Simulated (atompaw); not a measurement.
# A PAW (atompaw) potential for europium, from input to tests

Do these settings give a usable potential? It is generated, then checked for scattering, ghosts and hardness.

Program: atompaw 4.2.0.5. Reference atom: PBEsol, scalar-relativistic, spherical and spin-unpolarised. All values are calculated.

**1. The atom and the settings**

Typed settings, in words:

* element: europium (Eu, Z = 63)
* type: PAW
* frozen core: [Kr] 4d10
* valence charge: 17
* reference configuration: 4f6.5 5s2 5p6 5d0.5 6s2 6p0
* partial waves: 5s (bound): rc 2.35 bohr; 6s (bound): rc 2.45 bohr; 5p (bound): rc 2.15 bohr; 6p (bound, empty): rc 3.00 bohr; 5d (bound): rc 3.00 bohr; 5d channel at 3.25 Ry: rc 3.00 bohr; 4f (bound): rc 0.75 bohr; 4f channel at 4.4 Ry: rc 0.75 bohr
* local potential: bessel scheme, radius 2.80 bohr
* core correction: smooth core density matched at 2.70 bohr
* augmentation charge: besselshape compensation charge, radius 2.40 bohr; PAW radius 3.00 bohr; waves and projectors: custom rrkj gramschmidtortho

The nodes and maxima of the atom's own shells, from an earlier all-electron run, set the scale for the radii.

All-electron outer shells of the reference configuration (PBEsol, scalar-relativistic, ld1.x):

| shell | level (eV) | outermost node (bohr) | outermost maximum (bohr) |
| --- | --- | --- | --- |
| 4p | -261.38 | 0.30 | 0.55 |
| 4d | -137.95 | 0.27 | 0.57 |
| 5s | -46.47 | 0.67 | 1.23 |
| 5p | -25.23 | 0.72 | 1.39 |
| 4f | -5.46 | – | 0.59 |
| 6s | -3.89 | 1.65 | 3.51 |
| 5d | -2.13 | 0.81 | 2.05 |
| 6p | -1.27 | 1.99 | 4.74 |

**2. Generating the potential**

File Eu.input:

```
Eu 63
GGA-PBESOL scalarrelativistic loggrid 2001 logderivrange -5 5 251
6 6 5 4 0 0
6 1 0
5 2 0.5
4 3 6.5
0 0 0
c
c
c
c
v
v
c
c
c
v
v
c
c
v
v
3
3.00 2.40 2.80 2.70
n
n
y
3.25
n
y
4.4
n
custom rrkj gramschmidtortho besselshape
bessel
2.35
2.45
2.15
3.00
3.00
3.00
0.75
0.75
PWSCFOUT
UPFDX 0.0125d0 UPFXMIN -7.d0 UPFZMESH 63.d0
END
```

Command:

```console
$ atompaw < Eu.input > Eu.log
```

What the program wrote to the file Eu (summary file):

```text
 Completed calculations for Eu (AE)

 Exchange-correlation type: GGA, Perdew-Burke-Ernzerhof modified (PBEsol)

 Radial integration grid is logarithmic 
 r0 =   1.0731559E-04 h =   6.7608823E-03   n =      2001 rmax =   8.0000000E+01

 Scalar relativistic calculation

 AEatom converged in  43 iterations
   nz     =  63.00
   delta  =       2.823916233152E-15

 All Electron Orbital energies:         
  n  l      occupancy      energy
  1  0      2.0000000E+00 -3.5539499E+03
  2  0      2.0000000E+00 -5.8382576E+02
  3  0      2.0000000E+00 -1.2866872E+02
  4  0      2.0000000E+00 -2.5724437E+01
  5  0      2.0000000E+00 -3.4157195E+00
  6  0      2.0000000E+00 -2.8587396E-01
  2  1      6.0000000E+00 -5.2023733E+02
  3  1      6.0000000E+00 -1.0888340E+02
  4  1      6.0000000E+00 -1.9211015E+01
  5  1      6.0000000E+00 -1.8545692E+00
  6  1      0.0000000E+00 -9.3088816E-02
  3  2      1.0000000E+01 -8.2423528E+01
  4  2      1.0000000E+01 -1.0138942E+01
  5  2      5.0000000E-01 -1.5624068E-01
  4  3      6.5000000E+00 -4.0111366E-01

 Total energy
   Total                    :   -21680.52350178046618

 ---
 Completed calculations for Eu (SC)

 Exchange-correlation type: GGA, Perdew-Burke-Ernzerhof modified (PBEsol)

 Radial integration grid is logarithmic 
 r0 =   1.0731559E-04 h =   6.7608823E-03   n =      2001 rmax =   8.0000000E+01

 Scalar relativistic calculation

 SCatom converged in   5 iterations
   nz     =  63.00
   delta  =       3.947315452795E-15

 Valence Electron Orbital energies:         
  n  l      occupancy      energy
   5  0      2.0000000E+00 -3.4157195E+00
   6  0      2.0000000E+00 -2.8587396E-01
   5  1      6.0000000E+00 -1.8545692E+00
   6  1      0.0000000E+00 -9.3088816E-02
   5  2      5.0000000E-01 -1.5624068E-01
   4  3      6.5000000E+00 -4.0111366E-01

 Total energy
   Total                    :   -21680.52350179157656
   Valence                  :     -634.28230394206662

 PAW parameters: 
       lmax =            3
         rc =    3.0130849334651644     
        irc =         1516
   rc_shape =    2.4105294941607056     
    rc_vloc =    2.8161005225189091     
    rc_core =    2.7041463038896358     
   Vloc: truncated form - Vps(r)=A.sin(qr)/r for r<rc
   Projector type: RRKJ pseudization + Gram-Schmidt ortho.
   Bessel compensation charge shape zeroed at   2.4105E+00

 Number of basis functions     8
 No.   n  nodes  l      Energy         Cp coeff         Occ
  1    5    4    0   -0.3415719E+01  0.1000000E+01  0.2000000E+01
  2    6    5    0   -0.2858740E+00  0.5887471E+00  0.2000000E+01
  3    5    3    1   -0.1854569E+01  0.1000000E+01  0.6000000E+01
  4    6    4    1   -0.9308882E-01  0.2918585E+00  0.0000000E+00
  5    5    2    2   -0.1562407E+00  0.1000000E+01  0.5000000E+00
  6  999    3    2    0.3250000E+01  0.8092204E+00  0.0000000E+00
  7    4    0    3   -0.4011137E+00  0.1000000E+01  0.6500000E+01
  8  999    1    3    0.4400000E+01  0.3795688E+00  0.0000000E+00

 Eigenvalues of overlap operator (in the basis of projectors):
    1        5.86091490E-02
    2        1.28647316E-01
    3        3.59829335E-01
    4        1.13938004E+00
    5        3.72967121E+00
    6        4.83505080E+00
    7        6.28242939E+00
    8        1.76663447E+01

 Orbital leakage outside PAW augmentation regions
   orb  is_core?  %out_of_sphere
   1 0    T           0.00
   2 0    T          -0.00
   3 0    T          -0.00
   4 0    T           0.00
   5 0    F           0.37
   6 0    F          78.13
   2 1    T           0.00
   3 1    T           0.00
   4 1    T           0.00
   5 1    F           2.22
   6 1    F          93.97
   3 2    T           0.00
   4 2    T           0.00
   5 2    F          42.08
   4 3    F           0.84

 Summary of PAW energies
   Total valence energy     :   -634.28230224447782
   Smooth energy            :    215.21776938475486
   One center               :   -849.50007162923271
   Smooth kinetic           :    179.28775409919032
   Vloc energy              :     52.68079774039067
   Smooth exch-corr         :    -23.55616639817570
   One-center xc            :   -452.54981565342729
```

It took 36 s on 1 thread of Intel Xeon Platinum 8488C, shared host.

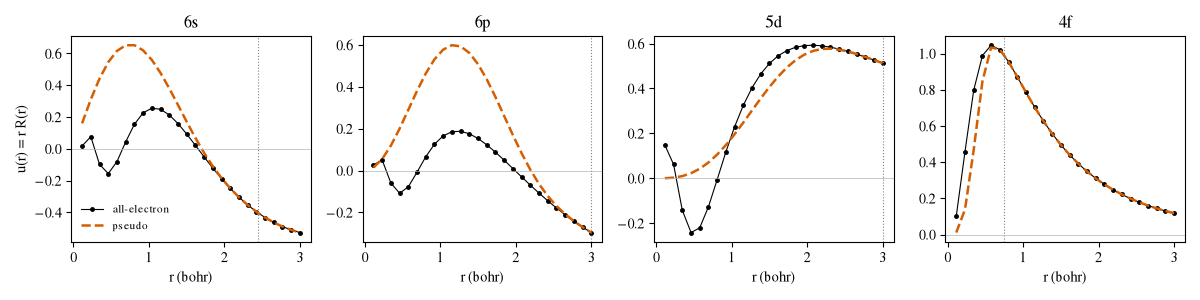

All-electron and pseudo partial waves (6s, 6p, 5d, 4f), with the matching radii dotted. The curves join 26 sampled radii, too few to resolve the innermost nodes.

**3. Scattering by logarithmic derivatives**

Taken from the files of the generation run. The phase is arctan(r·u′/u) with u = r·R, unwrapped, with energies in Ry. A pole is an energy at which the radial function vanishes at the test radius. The pseudo phase is shifted by a multiple of π to meet the all-electron one at the reference energy. Levels narrower than the energy grid can be missing from the poles. The last column is the largest difference on the grid between −1 and +1 Ry.

```tsv
channel	radius (bohr)	reference (Ry)	poles AE	poles PS	window around the reference with phases within 0.05 rad (Ry)	largest difference near zero (rad)
s	3.01	-0.29	-3.37, 2.26	-3.37, 2.24	below 4.3	0.001
p	3.01	-0.09	-1.72, 3.51	-1.72, 4.41	below 0.8	0.072
d	3.01	-0.16	0.56	0.58	the whole range	0.009
f	3.01	-0.40	-0.37, 3.21	-0.37, 3.25	below 0.9	0.066
```

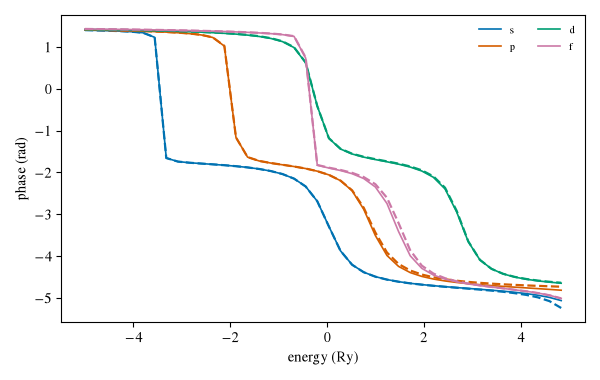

All-electron (solid) and pseudo (dashed) phases against energy.

**4. Cutoff and ghost test in a Bessel basis**

This step uses the generator's waves and projectors in a separate script. Basis: spherical Bessel functions vanishing at 20 bohr, q² up to the cutoff; potential fixed at the reference.

All-electron valence levels (Ry): 5s -3.4157, 6s -0.2859, 5p -1.8546, 6p -0.0931, 5d -0.1562, 4f -0.4011. The lowest levels of each channel (Ry) by cutoff; the last column sums, over occupied levels, occupation times the distance from the level at 400 Ry. A positive value at high cutoff is not a bound level.

```csv
cutoff (Ry),s #1,s #2,p #1,p #2,d #1,f #1,Σ f·Δε (mRy)
8,-3.4107,-0.2583,-1.8023,-0.0628,-0.1499,0.0950,3603.3
18,-3.4156,-0.2857,-1.8541,-0.0926,-0.1562,0.0950,3224.7
35,-3.4157,-0.2859,-1.8545,-0.0930,-0.1562,0.0950,3221.6
55,-3.4157,-0.2859,-1.8545,-0.0930,-0.1562,0.0950,3221.3
90,-3.4157,-0.2859,-1.8545,-0.0930,-0.1562,0.0950,3221.2
140,-3.4157,-0.2859,-1.8546,-0.0930,-0.1562,0.0763,3099.8
230,-3.4157,-0.2859,-1.8546,-0.0930,-0.1562,-0.3956,32.3
400,-3.4157,-0.2859,-1.8546,-0.0930,-0.1562,-0.4006,0.0
```

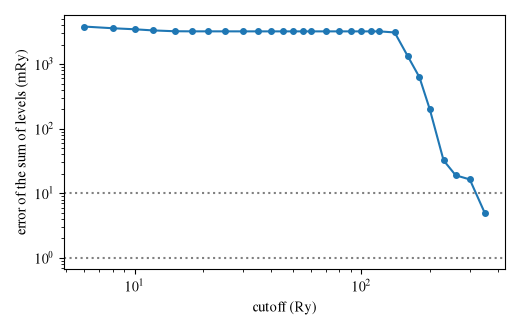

Occupation-weighted error of the valence levels against the cutoff; the dotted lines mark 10 and 1 mRy.

The sum stays within 10 mRy only somewhere over 300 Ry and within 1 mRy only somewhere over 300 Ry. The sum leaves out empty levels, which can need more. Ghost test: no level below the all-electron spectrum of its channel (s, p, d, f tested).

**5. What came out**

```
                                                quantity                                              value
               cutoffs for 10 and 1 mRy, occupied levels                        over 300 Ry and over 300 Ry
                                            bound ghosts                                         none found
largest phase difference near zero energy, channels read                                          0.072 rad
         lowest eigenvalue of the overlap (Bessel basis)                                          0.044 (p)
        share of valence orbitals outside the PAW sphere  5s 0 %, 6s 78 %, 5p 2 %, 6p 94 %, 5d 42 %, 4f 1 %
                                                UPF file                                            written
```

In words: It counts as very hard, with over 300 Ry needed at the looser tolerance. The slowest occupied level is 4f: taken alone it needs over 300 Ry to come within 1 mRy, against 18 Ry for 6s. It is free of bound ghosts as far as tested. Near zero energy the largest phase difference among the channels read is 0.07 rad, in the p channel.
